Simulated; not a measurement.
**Single-point calculation of InP**

The run: single-point calculation of InP (2 atoms in the cell). Method and program: DFT, PBE, PAW with the program's default frozen-core files, scalar-relativistic, no spin polarisation.

Its volume is 0.62 times that of the source entry. It belongs to a series of runs on one base structure; here: volume scaled by 0.62, to set the pressure. Figures and captions count atoms from 1; the log counts them from 0 in places.

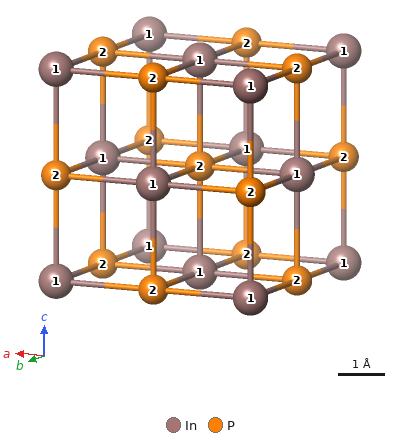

*The input geometry (ball-and-stick view of the cell 4 times as large as that of the calculation, set on its symmetry axes, seen at an oblique angle; atoms are numbered from 1 in the order of the input).*

Near neighbours in the crystal (not all of them lie inside the picture): In has 6 P at 2.36 Å; P has 6 In at 2.36 Å.

Results in brief:

- outcome: converged
- space group (tolerance 0.01 Å): Fm-3m (225)
- electrons treated: 18
- free energy: −6350.0420 eV
- Fermi energy: 18.113 eV
- pressure: 107.61 GPa
- largest force (length of the vector): under 0.001 eV/Å
- hardware: 1 thread of AMD EPYC (Zen 3), 24 GiB of memory available, shared host
- wall time: 2.2 s
- peak memory: 0.39 GiB

The cell is under a pressure of 108 GPa at this level, so it is not at its equilibrium volume.

Input file:
```yaml
crystal:
  lattice:
    - [0.0, 2.3620889436, 2.3620889436]
    - [2.3620889436, 0.0, 2.3620889436]
    - [2.3620889436, 2.3620889436, 0.0]
  atoms:
    - { symbol: In, position: [0.0, 0.0, 0.0] }
    - { symbol: P, position: [0.5, 0.5, 0.5] }
kpoints:
  mp_grid: { grid: [15, 15, 15] }
scf:
  occupations: { method: fermi_dirac, width: 0.08 }
hamiltonian:
  xc: pbe
  pseudopotentials: { kind: paw }
output:
  forces: true
  stress: true
  eigenvalues: true
```

Command:
```bash
dft run input.yaml --threads 1 --pin off --max-ram 3584MiB --backend cpu --events-out ev --progress --plain --runs-dir out
```

Output:
```
Engine: dft, x86_64-unknown-linux-gnu
Pseudopotentials: kind: paw
Pseudopotential: In, paw, valence charge 13, recommended cutoff 420 eV (normal), In.paw
Pseudopotential: P, paw, valence charge 5, recommended cutoff 420 eV (normal), P.paw
Functional definition: PBE
  parameter kappa = 0.804
  parameter beta = 0.06672455060314922
  exchange = pbe_x(kappa = kappa, mu = beta*pi^2/3)
  correlation = pbe_c(beta = beta)
Crystal: 2 atoms, lattice volume = 26.358 Å³
Basis set: ecut = 420 eV, 531 PW (Γ), exchange–correlation on 48×48×48 points (8 copies of the dense FFT grid, shifted against one another)
Bands: 13, of which v1, the nominal top of the filled ones, is band 9 counted from 1 (8 counted from 0)
Symmetry: 48 space group operations
Space group: Fm-3m (ITA 225), of the structure as read, at distance tolerance 3.0e-5 Å
k-points: 120 of 3375
Non-local potential: In, projectors of the file, l = 0: 2, l = 1: 2, l = 2: 2, l = 3: 2
Non-local potential: P, projectors of the file, l = 0: 2, l = 1: 2, l = 2: 2
PAW form: soft (Blöchl's): semilocal exchange-correlation on the pseudo side does not see the compensation charge
PAW one-centre angular grid: In, 590 points (default); XC on 64 Gauss nodes
PAW one-centre angular grid: P, 110 points (default); XC on 64 Gauss nodes
Initial density: superposition of atomic densities (neutral atoms: chi_scale 0, normalization atom), corrected by the library's trained network
Initial wavefunctions: pseudopotential atomic-orbital guess
Functional: x = pbe(κ = 0.804, μ = 0.2195149727645171), c = pbe(β = 0.06672455060314922)
SCF iter   1: F=—  HF=-6350.045019 eV  |F-HF|=—  |Δ(HF+E_count)|=         —  Δρ=5.45e-3  dr2=6.94e-3  ethr=1.77e-3  ⟨swp⟩=6.3  Hψ=10528  notcnv=0
preconditioner: auto → none  [metal: Δε(μ)=0.013 eV  Ē_g=17.314 eV  σ=0.080 eV  W_gap=0.04  n_scr=8 (ndim 8)  ℏωp=30.7 eV  f_vac=0.000  D(μ)=0.72/eV (n_scr^D=0)  sad-step TF]
SCF iter   2: F=—  HF=-6350.043126 eV  |F-HF|=—  |Δ(HF+E_count)|=   1.89e-3  Δρ=3.33e-3  dr2=2.82e-3  ethr=3.86e-5  ⟨swp⟩=1.4  Hψ=2662  notcnv=0
SCF iter   3: F=—  HF=-6350.042014 eV  |F-HF|=—  |Δ(HF+E_count)|=   1.11e-3  Δρ=8.05e-4  dr2=1.38e-4  ethr=1.57e-5  ⟨swp⟩=2.9  Hψ=2662  notcnv=0
SCF iter   4: F=—  HF=-6350.041979 eV  |F-HF|=—  |Δ(HF+E_count)|=   3.47e-5  Δρ=1.65e-4  dr2=5.56e-6  ethr=7.68e-7  ⟨swp⟩=2.0  Hψ=2067  notcnv=0
SCF iter   5: F=—  HF=-6350.041975 eV  |F-HF|=—  |Δ(HF+E_count)|=   4.20e-6  Δρ=1.21e-4  dr2=2.63e-6  ethr=3.09e-8  ⟨swp⟩=2.0  Hψ=2611  notcnv=0
SCF iter   6: F=—  HF=-6350.041974 eV  |F-HF|=—  |Δ(HF+E_count)|=   9.18e-7  Δρ=3.26e-5  dr2=1.90e-7  ethr=1.46e-8  ⟨swp⟩=2.3  Hψ=2696  notcnv=0
SCF iter   7: F=-6350.041974 eV  HF=-6350.041974 eV  |F-HF|=1.81e-9  |Δ(HF+E_count)|=   6.82e-8  Δρ=3.95e-6  dr2=2.80e-9  ethr=5.56e-10  ⟨swp⟩=5.3  Hψ=7381  notcnv=0
SCF 1 converged in 7 iterations: F = -6350.041974 eV  dr2 = 2.80e-9
  greatest PAW one-centre occupation: 0.980 electrons in one spin orbital (limit 2), on the In atom at site 0 (counted from 0), in its partial waves of l = 2
```

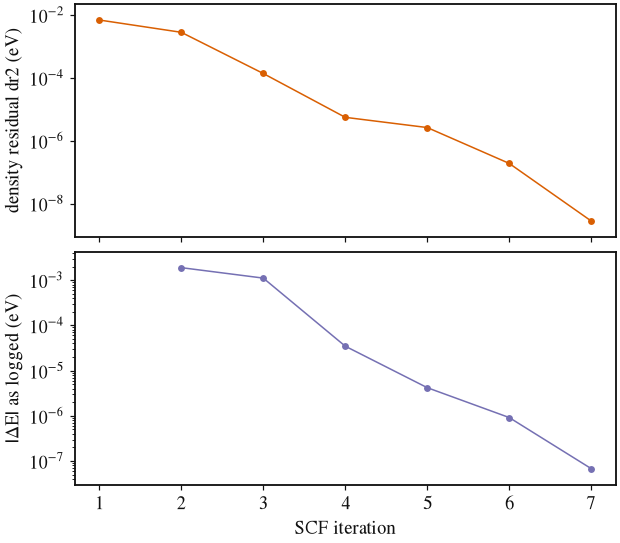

*Convergence of the self-consistent field: density residual dr2 and size of the energy change against the SCF iteration.*

The residual falls at every step.

```
SCF converged after 7 iterations
Free energy (F): -6350.041974 eV
Harris-Foulkes:  -6350.041974 eV  (|F-HF|=1.81e-9)
Internal energy: -6350.027657 eV  (E = F + TS)
E sigma→0 (E₀):  -6350.034815 eV
Entropy (-TS):   -0.014317 eV (-7.159 meV/atom)
Fermi energy:    18.113159 eV
--- Per-component energies (eV) ---
  E_band       = 115.961162
  E_kinetic    = 335.617126
  E_local      = -875.745618  (includes V_loc(G=0)·N_el)
  E_nonlocal   = 405.780197
  E_hartree    = 367.353695
  E_xc         = -285.851646
  E_vxc        = -172.199294  (∫ρ·V_xc dr)
  E_paw        = -4725.703241  (= ΣΔE_a)
  E_vpaw       = -312.200023  (= ΣTr[D̂ρ^β])
  E_aug_tail   = 0.000027  (compensation charges beyond the density's cutoff)
  E_ewald      = -1571.478197
  E_smearing   = -0.014317  (= −TS)
  E_closure    = -0.000000  (closes the sum)
  Σ components = -6350.041974   (vs F -6350.041974, Δ=0.00e0)
--- Forces (eV/Å), atoms counted from 1 ---
  atom   1  In    -0.00000000     0.00000000    -0.00000000
  atom   2  P      0.00000000    -0.00000000     0.00000000
  max |Σ_I F_I| component: 4.93e-31 eV/Å
--- Stress (GPa, compression-positive) ---
      107.609845       0.000000       0.000000
        0.000000     107.609845       0.000000
       -0.000000       0.000000     107.609845
  P = ⅓ Tr σ = 107.6098 GPa (1076.098 kbar)
--- Band table (eV; the first three rows and the last of 120) ---
  k-point 0: bands = ["1.2462", "2.3536", "2.3536", "2.4066", "2.4066", "2.4066", "17.1338", "17.1338", "17.1338", "23.5748", "25.0381", "25.0381", "25.0381"]
  k-point 1: bands = ["1.3344", "2.3436", "2.3436", "2.4029", "2.4190", "2.4190", "16.6312", "17.1662", "17.1662", "23.8265", "24.5191", "25.0681", "25.0681"]
  k-point 2: bands = ["1.5908", "2.3087", "2.3087", "2.3999", "2.4613", "2.4613", "15.4200", "17.2630", "17.2630", "23.1697", "24.9636", "24.9636", "25.2084"]
  k-point 119: bands = ["1.3243", "2.2972", "2.4114", "2.4864", "2.8997", "8.5824", "10.7810", "10.9415", "12.0439", "22.0750", "23.9540", "24.7943", "25.1242"]
```
